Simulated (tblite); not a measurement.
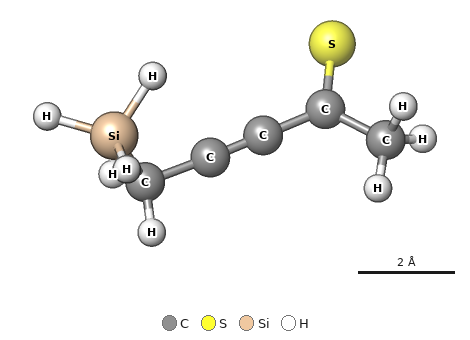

The input geometry (ball-and-stick view, seen at a tilt).

## Geometry relaxation of C5H8SSi (part 1 of 3)

The run: geometry relaxation of C5H8SSi, SMILES CC(=S)C#CC[SiH3]. Method and program: GFN2-xTB geometry optimisation, gas phase (tblite 0.8.0).

It belongs to a series of runs on one base structure; here: H on C replaced by C(S)CH3.

### Input
```
{"job": {"kind": "relax", "xc": "GFN2-xTB", "basis": "xTB"}, "charge": 0, "multiplicity": 1}
C      3.058800     0.377900     0.304400
C      2.024200     0.304500    -0.783600
S      2.441600     0.838500    -2.264700
C      0.710800    -0.225100    -0.562800
C     -0.407800    -0.666600    -0.372300
C     -1.785400    -1.170200    -0.175600
Si    -2.857200     0.322100     0.087700
H      4.040700     0.075500    -0.092800
H      2.765000    -0.161200     1.231300
H      3.152100     1.479700     0.525900
H     -1.740900    -1.785100     0.728700
H     -2.155300    -1.708900    -1.073000
H     -3.009500     0.608700     1.521000
H     -4.124800     0.235900    -0.639400
H     -2.116600     1.482200    -0.467800
```

The first line tells a small driver script what to run in tblite; the rest is the geometry in Å.

Hardware: 1 CPU thread, shared host.

Command:
```bash
OMP_NUM_THREADS=1 python <driver script> task.json out
```

### What the program printed
```
step      E/eV     max force
  0    -535.12428    1.946
  1    -535.25830    1.247
  2    -535.28726    2.994
  3    -535.34538    0.679
  4    -535.36605    0.596
  5    -535.39243    0.350
  6    -535.40060    0.266
  7    -535.41053    0.284
  8    -535.41747    0.318
  9    -535.42417    0.217
 10    -535.42858    0.170
 11    -535.43148    0.121
 12    -535.43302    0.107
 13    -535.43397    0.082
 14    -535.43479    0.069
 15    -535.43571    0.100
 16    -535.43668    0.114
 17    -535.43754    0.087
 18    -535.43824    0.058
 19    -535.43878    0.057
 20    -535.43917    0.050
 21    -535.43947    0.040
 22    -535.43979    0.046
 23    -535.44021    0.058
 24    -535.44077    0.068
 25    -535.44138    0.067
 26    -535.44188    0.048
 27    -535.44227    0.059
 28    -535.44270    0.074
 29    -535.44333    0.079
 30    -535.44420    0.078
 31    -535.44522    0.100
 32    -535.44639    0.110
 33    -535.44789    0.111
 34    -535.44989    0.132
 35    -535.45239    0.132
 36    -535.45505    0.115
 37    -535.45726    0.101
 38    -535.45876    0.096
 39    -535.45998    0.092
 40    -535.46136    0.096
 41    -535.46157    0.144
 42    -535.46366    0.076
 43    -535.46440    0.060
 44    -535.46544    0.047
 45    -535.46592    0.052
 46    -535.46674    0.064
 47    -535.46721    0.055
 48    -535.46762    0.047
 49    -535.46798    0.052
 50    -535.46852    0.068
 51    -535.46909    0.071
 52    -535.46961    0.059
 53    -535.47006    0.056
 54    -535.47054    0.051
 55    -535.47119    0.074
 56    -535.47203    0.086
 57    -535.47285    0.070
 58    -535.47351    0.084
 59    -535.47418    0.078
 60    -535.47500    0.082
 61    -535.47601    0.095
 62    -535.47711    0.103
 63    -535.47841    0.136
 64    -535.47985    0.132
 65    -535.48152    0.093
 66    -535.48294    0.092
 67    -535.48329    0.129
 68    -535.48490    0.083
 69    -535.48590    0.072
 70    -535.48783    0.080
 71    -535.48887    0.125
 72    -535.48977    0.066
 73    -535.49028    0.068
 74    -535.49062    0.035
 75    -535.49083    0.029
 76    -535.49092    0.033
 77    -535.49100    0.026
 78    -535.49109    0.024
 79    -535.49123    0.031
 80    -535.49145    0.041
 81    -535.49165    0.033
 82    -535.49177    0.018
 83    -535.49185    0.020
 84    -535.49194    0.032
 85    -535.49208    0.051
 86    -535.49230    0.061
 87    -535.49258    0.053
 88    -535.49287    0.035
 89    -535.49315    0.033
 90    -535.49339    0.041
 91    -535.49356    0.038
 92    -535.49369    0.025
 93    -535.49377    0.020
 94    -535.49385    0.020
 95    -535.49392    0.028
 96    -535.49401    0.026
 97    -535.49411    0.026
 98    -535.49430    0.025
 99    -535.49441    0.029
100    -535.49453    0.023
101    -535.49461    0.021
102    -535.49467    0.017
103    -535.49473    0.018
104    -535.49477    0.017
105    -535.49481    0.013
106    -535.49483    0.023
107    -535.49485    0.030
108    -535.49486    0.014
109    -535.49490    0.014
110    -535.49493    0.024
111    -535.49501    0.029
112    -535.49509    0.024
113    -535.49516    0.017
114    -535.49521    0.019
115    -535.49527    0.026
116    -535.49539    0.032
117    -535.49564    0.045
118    -535.49587    0.037
119    -535.49602    0.028
120    -535.49608    0.022
121    -535.49612    0.020
122    -535.49619    0.020
123    -535.49632    0.031
124    -535.49654    0.037
125    -535.49681    0.053
126    -535.49702    0.034
127    -535.49714    0.048
128    -535.49725    0.028
129    -535.49734    0.018
130    -535.49742    0.015
131    -535.49746    0.016
132    -535.49748    0.014
133    -535.49751    0.011
134    -535.49754    0.013
135    -535.49760    0.017
136    -535.49767    0.018
137    -535.49777    0.018
138    -535.49782    0.020
139    -535.49785    0.022
140    -535.49788    0.011
141    -535.49789    0.007
```

### Trajectory as extended XYZ (Å, eV, eV/Å), 32 of the 142 frames kept, from step=0 to step=141
```
15
Properties=species:S:1:pos:R:3:forces:R:3 step=0 energy=-535.12428
C     3.0588    0.3779    0.3044   -0.3650   0.8040   0.3800
C     2.0242    0.3045   -0.7836   -0.8730  -0.7700   0.4290
S     2.4416    0.8385   -2.2647   -0.0880   0.1270  -0.5490
C     0.7108   -0.2251   -0.5628    0.5120   0.1750   0.2700
C    -0.4078   -0.6666   -0.3723   -0.3150  -0.3100  -0.2930
C    -1.7854   -1.1702   -0.1756    1.8630  -0.3630  -0.4220
Si   -2.8572    0.3221    0.0877   -0.5270   1.8700   0.1090
H     4.0407    0.0755   -0.0928   -0.4880  -0.0880   0.3100
H     2.7650   -0.1612    1.2313    0.3280   0.3170  -0.7060
H     3.1521    1.4797    0.5259   -0.0170  -0.9760   0.0940
H    -1.7409   -1.7851    0.7287   -0.2350  -0.2730  -0.3890
H    -2.1553   -1.7089   -1.0730    0.5410   0.0070   0.6460
H    -3.0095    0.6087    1.5210   -0.1030  -0.1650  -0.0850
H    -4.1248    0.2359   -0.6394   -0.0080  -0.1660   0.1370
H    -2.1166    1.4822   -0.4678   -0.2240  -0.1890   0.0680
15
Properties=species:S:1:pos:R:3:forces:R:3 step=5 energy=-535.39243
C     3.0226    0.3957    0.2955    0.1470   0.1590   0.2750
C     2.0058    0.2818   -0.7870   -0.0280   0.0220   0.0040
S     2.4085    0.8281   -2.2810   -0.1270  -0.0020  -0.3040
C     0.7345   -0.2261   -0.5295   -0.2580  -0.2020   0.0880
C    -0.3829   -0.6908   -0.4068    0.2150   0.0490   0.0340
C    -1.7246   -1.1439   -0.1761    0.0780  -0.0190  -0.0490
Si   -2.8605    0.3932    0.0875    0.0970   0.1350  -0.0240
H     3.9911    0.0645   -0.0696    0.0480  -0.0920  -0.0810
H     2.7781   -0.1505    1.2012   -0.1750  -0.0780   0.0130
H     3.1478    1.4528    0.5493   -0.0900  -0.0570   0.0310
H    -1.7541   -1.8065    0.6906    0.0300   0.0320   0.0250
H    -2.0947   -1.7128   -1.0313    0.1400   0.0380  -0.0620
H    -3.0265    0.5946    1.5287   -0.0740  -0.0480  -0.0390
H    -4.1308    0.2162   -0.6237    0.0630  -0.0820   0.1230
H    -2.1186    1.5116   -0.4810   -0.0640   0.1440  -0.0340
15
Properties=species:S:1:pos:R:3:forces:R:3 step=9 energy=-535.42417
C     3.0226    0.4026    0.3078   -0.0930  -0.0930  -0.1720
C     2.0081    0.2884   -0.7934    0.0210  -0.0150   0.0210
S     2.3630    0.8121   -2.3161   -0.0760  -0.0760   0.1600
C     0.7501   -0.2430   -0.5119    0.1720   0.0610  -0.0710
C    -0.3658   -0.7028   -0.4030   -0.0330   0.0390   0.1320
C    -1.7097   -1.1336   -0.1771    0.0280  -0.0370  -0.0260
Si   -2.8375    0.4196    0.0821    0.0440  -0.0730  -0.0110
H     3.9813    0.0475   -0.0717   -0.0010   0.0690   0.0950
H     2.7457   -0.1628    1.1983   -0.0500   0.0470  -0.1160
H     3.1331    1.4554    0.5705    0.0330  -0.0360   0.0290
H    -1.7511   -1.8027    0.6842   -0.0050   0.0680   0.0680
H    -2.0500   -1.7067   -1.0386   -0.0510   0.0390  -0.1170
H    -3.0462    0.5820    1.5242    0.0240   0.0130  -0.0520
H    -4.1188    0.1928   -0.5934    0.0610  -0.0340   0.0370
H    -2.1291    1.5591   -0.4952   -0.0740   0.0290   0.0250
15
Properties=species:S:1:pos:R:3:forces:R:3 step=14 energy=-535.43479
C     3.0176    0.3997    0.2999    0.0280  -0.0030   0.0290
C     2.0106    0.2853   -0.7951    0.0010   0.0000  -0.0370
S     2.3416    0.8011   -2.3197    0.0280   0.0150  -0.0610
C     0.7590   -0.2477   -0.5111    0.0320   0.0180   0.0070
C    -0.3572   -0.6984   -0.3807   -0.0490  -0.0270   0.0160
C    -1.7014   -1.1342   -0.1814    0.0000   0.0070   0.0140
Si   -2.8228    0.4162    0.0780   -0.0500   0.0470   0.0090
H     3.9839    0.0521   -0.0580    0.0540  -0.0060   0.0060
H     2.7237   -0.1646    1.1807   -0.0290  -0.0480   0.0270
H     3.1326    1.4470    0.5790   -0.0090   0.0360  -0.0060
H    -1.7533   -1.7903    0.6890   -0.0370  -0.0210  -0.0100
H    -2.0397   -1.6945   -1.0551    0.0230   0.0230   0.0070
H    -3.0449    0.5813    1.5156    0.0520   0.0140   0.0060
H    -4.1064    0.1763   -0.5801   -0.0030  -0.0440  -0.0240
H    -2.1477    1.5786   -0.4941   -0.0410  -0.0120   0.0170
15
Properties=species:S:1:pos:R:3:forces:R:3 step=18 energy=-535.43824
C     3.0190    0.3973    0.2985    0.0020  -0.0080  -0.0100
C     2.0155    0.2817   -0.8053    0.0260   0.0240   0.0370
S     2.3411    0.7990   -2.3322    0.0160  -0.0290   0.0440
C     0.7625   -0.2467   -0.5086    0.0070   0.0020  -0.0480
C    -0.3529   -0.6982   -0.3665    0.0430   0.0390   0.0020
C    -1.7005   -1.1275   -0.1775    0.0100  -0.0030   0.0020
Si   -2.8286    0.4183    0.0783   -0.0110  -0.0090   0.0100
H     3.9951    0.0562   -0.0434   -0.0250  -0.0190  -0.0150
H     2.7097   -0.1745    1.1722    0.0280   0.0210  -0.0150
H     3.1307    1.4459    0.5807   -0.0490  -0.0230  -0.0030
H    -1.7679   -1.7909    0.6858   -0.0140  -0.0180   0.0080
H    -2.0283   -1.6806   -1.0587   -0.0010   0.0050  -0.0190
H    -3.0270    0.5870    1.5167    0.0050   0.0130   0.0420
H    -4.1044    0.1540   -0.5834   -0.0290  -0.0270  -0.0040
H    -2.1685    1.5869   -0.4898   -0.0080   0.0310  -0.0300
15
Properties=species:S:1:pos:R:3:forces:R:3 step=23 energy=-535.44021
C     3.0204    0.3947    0.2981   -0.0160  -0.0150   0.0020
C     2.0203    0.2816   -0.8056   -0.0080  -0.0180  -0.0290
S     2.3510    0.7928   -2.3322    0.0360   0.0000  -0.0150
C     0.7654   -0.2446   -0.5172    0.0270   0.0190   0.0130
C    -0.3488   -0.6911   -0.3569   -0.0480  -0.0160   0.0050
C    -1.6972   -1.1228   -0.1758   -0.0150   0.0080  -0.0040
Si   -2.8333    0.4178    0.0813   -0.0170   0.0350   0.0080
H     3.9962    0.0536   -0.0421    0.0040   0.0140  -0.0170
H     2.7108   -0.1773    1.1690    0.0050  -0.0270   0.0400
H     3.1186    1.4424    0.5822    0.0160   0.0260   0.0110
H    -1.7762   -1.7934    0.6817    0.0260   0.0040  -0.0020
H    -2.0206   -1.6698   -1.0630    0.0070   0.0070  -0.0200
H    -3.0163    0.5939    1.5250   -0.0050  -0.0010  -0.0390
H    -4.1087    0.1353   -0.5827    0.0280  -0.0030   0.0510
H    -2.1861    1.5947   -0.4950   -0.0400  -0.0350  -0.0040
15
Properties=species:S:1:pos:R:3:forces:R:3 step=27 energy=-535.44227
C     3.0180    0.3896    0.2997    0.0080   0.0000   0.0080
C     2.0246    0.2750   -0.8112    0.0180   0.0140   0.0190
S     2.3764    0.7824   -2.3349    0.0040  -0.0250   0.0060
C     0.7658   -0.2406   -0.5249   -0.0040   0.0110   0.0120
C    -0.3479   -0.6807   -0.3435    0.0220   0.0090  -0.0470
C    -1.6965   -1.1132   -0.1762    0.0030  -0.0100  -0.0030
Si   -2.8385    0.4195    0.0868   -0.0080  -0.0120  -0.0040
H     3.9950    0.0553   -0.0455    0.0090   0.0400   0.0210
H     2.7162   -0.1862    1.1727   -0.0120  -0.0140  -0.0260
H     3.1056    1.4388    0.5878    0.0300  -0.0240  -0.0060
H    -1.7779   -1.7929    0.6731    0.0030  -0.0080   0.0110
H    -2.0074   -1.6508   -1.0737   -0.0160   0.0020  -0.0090
H    -3.0061    0.6039    1.5279   -0.0110   0.0070   0.0190
H    -4.1097    0.1085   -0.5637   -0.0520  -0.0050   0.0280
H    -2.2218    1.5994   -0.5075    0.0050   0.0150  -0.0290
15
Properties=species:S:1:pos:R:3:forces:R:3 step=32 energy=-535.44639
C     3.0206    0.3805    0.3067    0.0480   0.0210  -0.0190
C     2.0386    0.2697   -0.8119    0.0020   0.0050  -0.0080
S     2.4297    0.7473   -2.3355   -0.0390  -0.0240  -0.0120
C     0.7684   -0.2217   -0.5311    0.0280   0.0140  -0.0100
C    -0.3457   -0.6605   -0.3511   -0.0250   0.0000   0.0100
C    -1.6929   -1.0999   -0.1825   -0.0060   0.0460  -0.0300
Si   -2.8550    0.4191    0.0943   -0.0260   0.0040  -0.0050
H     4.0049    0.0798   -0.0421    0.0640  -0.0780   0.0170
H     2.7225   -0.2126    1.1689    0.0140   0.0140  -0.0170
H     3.1020    1.4265    0.6003   -0.0490   0.0520   0.0830
H    -1.7727   -1.7939    0.6579    0.0180   0.0370  -0.0620
H    -1.9983   -1.6184   -1.0940   -0.0370  -0.0320   0.0380
H    -2.9964    0.6261    1.5387    0.0260   0.0020  -0.0470
H    -4.1441    0.0617   -0.5038    0.0120   0.0160   0.0400
H    -2.2860    1.6044   -0.5479   -0.0290  -0.0760   0.0240
15
Properties=species:S:1:pos:R:3:forces:R:3 step=36 energy=-535.45505
C     3.0434    0.3747    0.3148   -0.0500  -0.0100   0.0160
C     2.0677    0.2629   -0.8135    0.0730   0.0120  -0.0270
S     2.5035    0.6735   -2.3440   -0.0650  -0.0100  -0.0340
C     0.7774   -0.1865   -0.5423    0.0560   0.0040   0.0280
C    -0.3407   -0.6182   -0.3644    0.0450   0.0690  -0.0420
C    -1.6872   -1.0620   -0.2063   -0.0420  -0.0030  -0.0120
Si   -2.8900    0.4128    0.1043   -0.0770   0.0190   0.0060
H     4.0434    0.0996   -0.0236   -0.1040   0.0310   0.0370
H     2.7366   -0.2534    1.1491    0.0680   0.0130   0.0390
H     3.0801    1.4141    0.6521   -0.0060  -0.0770  -0.0050
H    -1.7576   -1.7798    0.6113    0.0120   0.0060   0.0650
H    -1.9967   -1.5712   -1.1193   -0.0070  -0.0270  -0.0780
H    -2.9690    0.6671    1.5445    0.0620   0.0050  -0.0190
H    -4.2059   -0.0174   -0.3823    0.0580   0.0180   0.0110
H    -2.4095    1.5918   -0.6135   -0.0210  -0.0490   0.0130
15
Properties=species:S:1:pos:R:3:forces:R:3 step=41 energy=-535.46157
C     3.0548    0.3551    0.3330    0.0390   0.0050   0.0170
C     2.1153    0.2469   -0.8240   -0.0690  -0.0190   0.0170
S     2.5977    0.5584   -2.3658   -0.0630  -0.0150   0.1290
C     0.8016   -0.1391   -0.5559   -0.0160   0.0020  -0.0330
C    -0.3330   -0.5309   -0.3877   -0.0630  -0.0370  -0.0510
C    -1.6769   -1.0033   -0.2466   -0.0090   0.0310  -0.0040
Si   -2.9461    0.4022    0.1208   -0.0100   0.0540   0.0170
H     4.0697    0.1432    0.0098    0.0650  -0.0020  -0.0290
H     2.7740   -0.3187    1.1403   -0.0320  -0.0240  -0.0140
H     3.0382    1.3731    0.7247   -0.0450   0.0320  -0.0190
H    -1.7317   -1.7451    0.5549    0.0370   0.0300  -0.0410
H    -1.9748   -1.4895   -1.1807    0.0430   0.0010   0.0470
H    -2.8987    0.7358    1.5495    0.0630  -0.0040  -0.0870
H    -4.2726   -0.1451   -0.1958    0.0980   0.0330  -0.0050
H    -2.6221    1.5650   -0.7095   -0.0380  -0.0870   0.0560
15
Properties=species:S:1:pos:R:3:forces:R:3 step=45 energy=-535.46592
C     3.0565    0.3547    0.3359   -0.0040   0.0110  -0.0050
C     2.1078    0.2459   -0.8152    0.0160  -0.0230   0.0080
S     2.5762    0.5635   -2.3580    0.0040   0.0140   0.0270
C     0.7962   -0.1431   -0.5539   -0.0110   0.0060   0.0400
C    -0.3413   -0.5314   -0.4033    0.0210  -0.0100   0.0140
C    -1.6796   -1.0041   -0.2488   -0.0350  -0.0150  -0.0070
Si   -2.9418    0.4000    0.1232   -0.0230   0.0320  -0.0340
H     4.0729    0.1431    0.0077   -0.0400   0.0190   0.0030
H     2.7750   -0.3183    1.1454    0.0060   0.0130  -0.0330
H     3.0336    1.3772    0.7198   -0.0080  -0.0260  -0.0050
H    -1.7246   -1.7385    0.5575    0.0300  -0.0230   0.0050
H    -1.9754   -1.4992   -1.1756   -0.0290  -0.0300  -0.0220
H    -2.8816    0.7349    1.5455    0.0410   0.0030   0.0090
H    -4.2662   -0.1328   -0.2106    0.0400   0.0040   0.0180
H    -2.6122    1.5560   -0.7029   -0.0080   0.0260  -0.0160
15
Properties=species:S:1:pos:R:3:forces:R:3 step=50 energy=-535.46852
C     3.0577    0.3496    0.3426   -0.0040  -0.0070   0.0030
C     2.1143    0.2355   -0.8090   -0.0090   0.0310   0.0070
S     2.5921    0.5332   -2.3519   -0.0010   0.0060  -0.0110
C     0.7975   -0.1314   -0.5436    0.0090  -0.0010  -0.0260
C    -0.3453   -0.5109   -0.4162   -0.0130  -0.0210  -0.0210
C    -1.6820   -0.9905   -0.2670    0.0150  -0.0090   0.0100
Si   -2.9503    0.4051    0.1214    0.0510  -0.0150   0.0420
H     4.0768    0.1636    0.0141    0.0230   0.0060  -0.0090
H     2.7862   -0.3401    1.1391    0.0080  -0.0190   0.0240
H     3.0114    1.3640    0.7410   -0.0100   0.0250   0.0180
H    -1.7035   -1.7283    0.5380   -0.0570  -0.0210  -0.0040
H    -1.9763   -1.4870   -1.1949   -0.0140  -0.0010   0.0170
H    -2.8325    0.7575    1.5385    0.0250   0.0120  -0.0420
H    -4.2693   -0.1662   -0.1492   -0.0270  -0.0020   0.0050
H    -2.6812    1.5537   -0.7361    0.0030   0.0160  -0.0140
15
Properties=species:S:1:pos:R:3:forces:R:3 step=55 energy=-535.47119
C     3.0567    0.3503    0.3494   -0.0040   0.0220   0.0080
C     2.1108    0.2399   -0.8011   -0.0080  -0.0260  -0.0160
S     2.5903    0.5338   -2.3448   -0.0060   0.0150   0.0050
C     0.7932   -0.1294   -0.5394   -0.0140  -0.0190  -0.0260
C    -0.3494   -0.5181   -0.4337    0.0120  -0.0490   0.0290
C    -1.6851   -0.9981   -0.2742   -0.0100  -0.0100  -0.0160
Si   -2.9388    0.4067    0.1194   -0.0390   0.0170  -0.0600
H     4.0784    0.1820    0.0152   -0.0200   0.0160  -0.0010
H     2.7999   -0.3522    1.1413    0.0000   0.0180  -0.0140
H     2.9947    1.3623    0.7549    0.0080  -0.0180   0.0330
H    -1.7149   -1.7375    0.5300    0.0040   0.0180   0.0030
H    -1.9964   -1.4953   -1.1953    0.0230   0.0060  -0.0310
H    -2.7752    0.7764    1.5228    0.0050   0.0250   0.0430
H    -4.2653   -0.1685   -0.1258    0.0310   0.0250   0.0410
H    -2.7034    1.5559   -0.7520    0.0180  -0.0410   0.0030
15
Properties=species:S:1:pos:R:3:forces:R:3 step=59 energy=-535.47418
C     3.0509    0.3551    0.3603   -0.0040  -0.0190  -0.0130
C     2.1082    0.2343   -0.7939   -0.0190   0.0660   0.0110
S     2.5913    0.5264   -2.3375    0.0180   0.0080   0.0150
C     0.7869   -0.1301   -0.5450    0.0240  -0.0710   0.0200
C    -0.3504   -0.5372   -0.4499   -0.0030   0.0100   0.0220
C    -1.6904   -1.0050   -0.2940   -0.0040   0.0270  -0.0040
Si   -2.9271    0.4137    0.1119   -0.0040   0.0010   0.0420
H     4.0729    0.2162    0.0161    0.0180   0.0220   0.0030
H     2.8200   -0.3688    1.1400   -0.0310  -0.0210  -0.0140
H     2.9722    1.3527    0.7975   -0.0350  -0.0070  -0.0390
H    -1.7244   -1.7389    0.5157   -0.0170   0.0020  -0.0380
H    -2.0092   -1.4965   -1.2159    0.0290  -0.0040   0.0030
H    -2.7004    0.8128    1.5018   -0.0010   0.0180  -0.0130
H    -4.2574   -0.1760   -0.0519   -0.0080   0.0150   0.0210
H    -2.7473    1.5492   -0.7884    0.0380  -0.0440  -0.0170
15
Properties=species:S:1:pos:R:3:forces:R:3 step=64 energy=-535.47985
C     3.0382    0.3605    0.3705    0.0040   0.0190   0.0270
C     2.0982    0.2427   -0.7846    0.0430  -0.1210  -0.0290
S     2.5958    0.5412   -2.3220   -0.0210   0.0490  -0.0200
C     0.7876   -0.1673   -0.5498   -0.0120   0.0240   0.0370
C    -0.3507   -0.5717   -0.4534    0.0090   0.0730  -0.0010
C    -1.7017   -1.0133   -0.3169    0.0240  -0.0360   0.0230
Si   -2.9080    0.4232    0.1162    0.0100  -0.0070  -0.0380
H     4.0654    0.2755    0.0207   -0.0260  -0.0150   0.0190
H     2.8316   -0.3962    1.1267    0.0030  -0.0040  -0.0270
H     2.9256    1.3397    0.8389   -0.0530   0.0150  -0.0080
H    -1.7645   -1.7507    0.4859    0.0200  -0.0500   0.0120
H    -2.0139   -1.4997   -1.2437   -0.0220   0.0480  -0.0040
H    -2.5924    0.8762    1.4716   -0.0130   0.0020  -0.0130
H    -4.2468   -0.1690    0.0481    0.0140   0.0320   0.0290
H    -2.7687    1.5169   -0.8414    0.0210  -0.0290  -0.0080
```

Run time: the GFN2-xTB geometry optimisation behind this (15 atoms in its input) took 3.1 s (wall time) on one thread of Intel Xeon at 2.5 GHz, with a peak memory of 0.18 GiB. The machine was shared with other jobs, which can slow a run.
